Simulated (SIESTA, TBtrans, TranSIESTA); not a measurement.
# Transport through 11 atomic layers of CdS(001), S-terminated, between Ag(100) leads (relaxed at zero bias, lead layers held), part 4 of 4

Aim: how much does the transmission of 11 atomic layers of CdS(001), S-terminated, between Ag(100) leads (relaxed at zero bias, lead layers held) hang on the level of theory, and what does each level cost? The current runs along the third cell vector; the first and last atoms are layers of the leads.

SIESTA 5.4.2, TranSIESTA 5.4.2 and TBtrans 5.4.2; PBE, numerical atomic orbitals (DZP), PseudoDojo norm-conserving files converted to PSML; other levels are named step by step (the session's first sound run).

So far, conductance (G₀): step 5 (T(E) at 0 V) 0.00196; step 7 (case periodic cell) 0.00151; step 9 (case basis SZP, periodic cell) 6.5e-4; step 11 (LDA PseudoDojo norm-conserving, case functional LDA, periodic …) 0.00289.

## Step 13: Transmission at zero bias

This step: PBE, numerical atomic orbitals (DZP), PseudoDojo norm-conserving files converted to PSML; Hamiltonian of the periodic cell between leads' self-energies (TBtrans 5.4.2).

The input, TBT.fdf:

```
TS.Voltage 0 eV
TBT.HS DEV.TSHS
%block TBT.k
  24 0 0 0.0
  0 24 0 0.0
  0 0 1 0.0
%endblock TBT.k
%block TBT.Contour.line
  from -0.62 eV to 0.62 eV
  delta 0.04 eV
  method mid-rule
%endblock TBT.Contour.line
TBT.T.Bulk true
TBT.DOS.Gf true
TBT.T.Eig 0
TBT.Elecs.Eta 0.0001 eV
%include DEV.fdf
```

Launch:

```console
> OMP_NUM_THREADS=1 mpirun -n 4 tbtrans TBT.fdf > dense.tbt0.out
```

The program printed:

```text
[set-up: chosen lines alone; mixer, timer, moment and ruler lines and repeats of a warning are left out throughout]
                           *  WELCOME TO TBtrans  *
reinit: Reading from file TBT.fdf
reinit: System Label: DEV
tbt: Number of transport k-points = 290
tbt: Electronic temperature (reference)             =  300.0000 K
tbt: No applied bias
tbt:           >> Electrodes <<
tbt: >> Left
tbt:   Chemical shift                               =    0.000000 eV
tbt:   Electronic temperature                       =  300.000000 K
[...]
tbt:   Electronic temperature                       =  300.000000 K
tbt:   Electrode self-energy imaginary Eta          =  0.1000E-03 eV
ts:              >> TBtrans contour <<
 Left principal cell is perfect!
 Right principal cell is perfect!
Region (21): [A]-device
  [ 9 -- 29 ]
  [ 1 -- 8 ]
  [ 9 -- 14 ]
  [ 30 -- 37 ]
  [ 23 -- 29 ]
Region (5): [TRI] device region
tbt: [memory] sum of electrode and sparse: 11.708 MB
tbt: Estimated file size of DEV.TBT.nc: 22.993 MB
[...]
Currents (ensure entire Fermi function window):
Left -> Right, V [V] / I [A]:  0.00000     V /  0.00000     A
Left -> Right, V [V] / P [W]:  0.00000     V /  0.00000     W
```

Wall time 15 min (4 MPI ranks of Arm Neoverse V1, shared host); peak memory 0.23 GiB.

One spin. Table of transmission by energy, zero at the Fermi level:

| energy (eV) | transmission |
| --- | --- |
| -0.600 | 9.9e-4 |
| -0.520 | 9.3e-4 |
| -0.440 | 9.0e-4 |
| -0.400 | 9.0e-4 |
| -0.320 | 9.2e-4 |
| -0.240 | 9.7e-4 |
| -0.160 | 0.00106 |
| -0.120 | 0.00113 |
| -0.040 | 0.00131 |
| 0.000 | 0.00143 |
| 0.040 | 0.00158 |
| 0.120 | 0.00199 |
| 0.160 | 0.00228 |
| 0.240 | 0.00311 |
| 0.320 | 0.00448 |
| 0.400 | 0.00679 |
| 0.440 | 0.00848 |
| 0.520 | 0.0133 |
| 0.600 | 0.0198 |

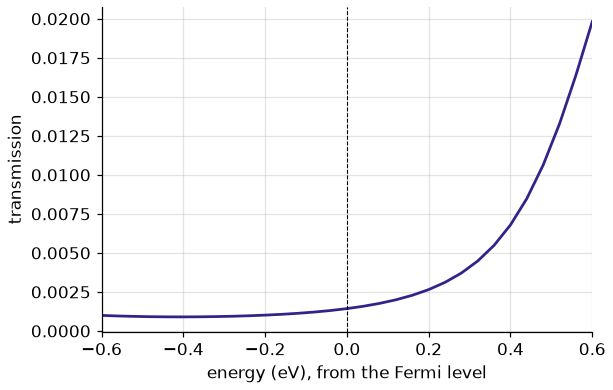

Transmission, plotted against energy.

The conductance is 0.00145 G0, 26 % under that of the case PBE, DZP. The thermopower is negative, since T(E) rises through the Fermi level. Per area that is a resistance of 1.53 Ω µm².

## Step 14: The ladder of levels

This step: transmission of one junction over levels of basis, functional and code, with cost (SIESTA post-processed).

The levels are set side by side. They share one geometry, unless a row names other leads, so they differ by the settings that each row names.

Times from shared hosts. Ladder, by row:

| level | program | T at E_F, sum over listed spins | conductance (G0) | r.m.s. of T(E) from the first row | core-minutes, all zero-bias steps |
| --- | --- | --- | --- | --- | --- |
| PBE, DZP | TBtrans | 0.001922 | 0.001958 | 0 | 57.8 |
| periodic cell | TBtrans | 0.001489 | 0.001512 | 0.002662 | 48.89 |
| basis SZP, periodic cell | TBtrans | 6.43e-4 | 6.49e-4 | 0.00695 | 17.5 |
| functional LDA, periodic cell | TBtrans | 0.002844 | 0.00289 | 0.001733 | 44.63 |
| periodic cell, transverse k mesh 24×24 | TBtrans | 0.001427 | 0.001449 | 0.002337 | 91.03 |

1e-10 stands for smaller values and for energies where a level's lead has no channel. The transmission by energy, zero at the Fermi level:

| energy (eV) | PBE, DZP | periodic cell | basis SZP, periodic cell | functional LDA, periodic cell | periodic cell, transverse k mesh … |
| --- | --- | --- | --- | --- | --- |
| -0.600 | 9.6e-4 | 0.00106 | 6.3e-4 | 0.00202 | 9.9e-4 |
| -0.520 | 9.4e-4 | 9.8e-4 | 5.8e-4 | 0.00186 | 9.3e-4 |
| -0.400 | 9.6e-4 | 9.5e-4 | 5.3e-4 | 0.00176 | 9.0e-4 |
| -0.320 | 0.00102 | 9.6e-4 | 5.2e-4 | 0.00179 | 9.2e-4 |
| -0.200 | 0.00120 | 0.00106 | 5.3e-4 | 0.00197 | 0.00101 |
| -0.120 | 0.00141 | 0.00118 | 5.6e-4 | 0.00221 | 0.00113 |
| 0.000 | 0.00192 | 0.00149 | 6.4e-4 | 0.00284 | 0.00143 |
| 0.120 | 0.00289 | 0.00208 | 7.9e-4 | 0.00405 | 0.00199 |
| 0.200 | 0.00400 | 0.00276 | 9.5e-4 | 0.00542 | 0.00265 |
| 0.320 | 0.00698 | 0.00462 | 0.00135 | 0.00890 | 0.00448 |
| 0.400 | 0.0102 | 0.00684 | 0.00181 | 0.0125 | 0.00679 |
| 0.480 | 0.0149 | 0.0102 | 0.00255 | 0.0177 | 0.0106 |
| 0.600 | 0.0265 | 0.0182 | 0.00468 | 0.0305 | 0.0198 |

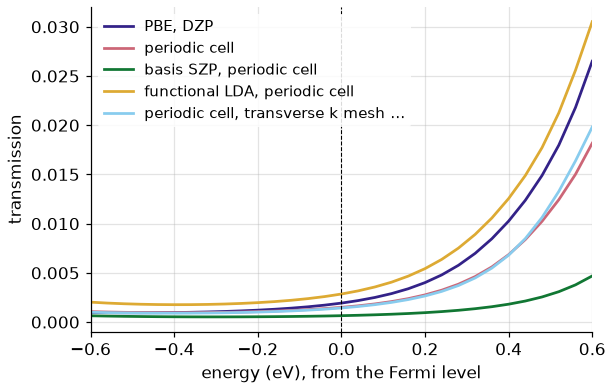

Transmission, plotted against energy.

## Step 15: What came out

```json
{
  "conductance, PBE, DZP": "0.00196 G₀",
  "conductance, periodic cell": "0.00151 G₀",
  "conductance, basis SZP, periodic cell": "6.5e-4 G₀",
  "conductance, functional LDA, periodic cell": "0.00289 G₀",
  "conductance, periodic cell, transverse k mesh 24×24": "0.00145 G₀",
  "largest force component left on a free atom in the relaxation shown, at its settings": "0.0594 eV/Å"
}
```

What this shows: The conductance is 0.00196 G0 by PBE, DZP and spans 6.5e-4 (basis SZP, periodic cell) to 0.00289 G0 (functional LDA, periodic cell) over the 5 levels of the ladder counted here; side tests aren't counted. So the choice decides the result. In the case PBE, DZP the junction passes 0.11 % of what the lead's channels allow, which is tunnelling. Among rungs that give a conductance the cost spans 18 to 91 core-minutes on shared hosts, where costs within about 30 % count as alike and the number of cycles enters too; no other level comes within 10 % of the conductance by PBE, DZP. T(E) is not on one transverse mesh throughout (12×12 and 24×24), so differences between cases hold the meshes' errors too. TranSIESTA warns that the electrodes have fewer than the 20 k-points along the current that it recommends. The first level has open boundaries; rungs on a periodic cell are best compared with each other, since against an open run the change of boundary enters too. The barrier is strained to the lead's lattice, with one termination and registry; semilocal functionals give it too small a gap. Of the session's 17 records, 4 are not shown: repeated electrode runs and relaxations, cycles of the same form as earlier ones, some side tests of settings, or summaries that rest on unsound runs.

[Logs are printed without paths, hosts, clocks, repeated set-up lines and the standing remarks that a program may print on its own settings, such as how far it seeks lower states.]

[Hosts, paths, dates, database ids (printed as entryN), source tags and the programs' standing remarks are cut or masked in the printed files.]

[The hand estimate by Mott's formula is printed only where it lies within 25 % of the full integral.]
